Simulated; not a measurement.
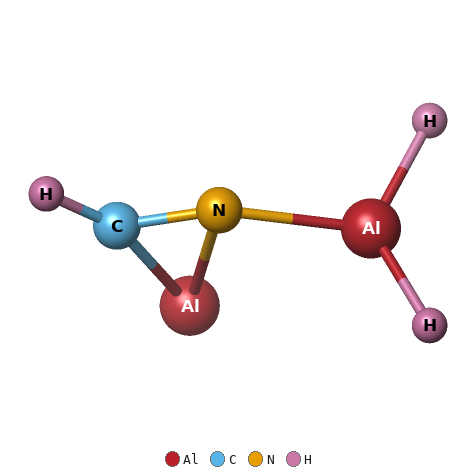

The computed structure is the end point of a PBE0-D4/def2-TZVP optimisation. No frequency run is at hand to confirm it as a minimum. Level of theory: RKS PBE0-D4/def2-TZVPP.

Predict the main results.

The species is CH₃Al₂N.
- HOMO energy (Kohn–Sham orbital): −6.64 eV
- LUMO energy (Kohn–Sham orbital): −1.81 eV
- HOMO–LUMO gap: 4.83 eV
- dispersion correction: −12.7 kJ/mol

Time and hardware: the PBE0-D4/def2-TZVPP run behind this (7 atoms in its input) needed 3.5 s (wall time) on 2 threads of Arm Neoverse V1. The host was shared, so the time is rough. The program was a development build.
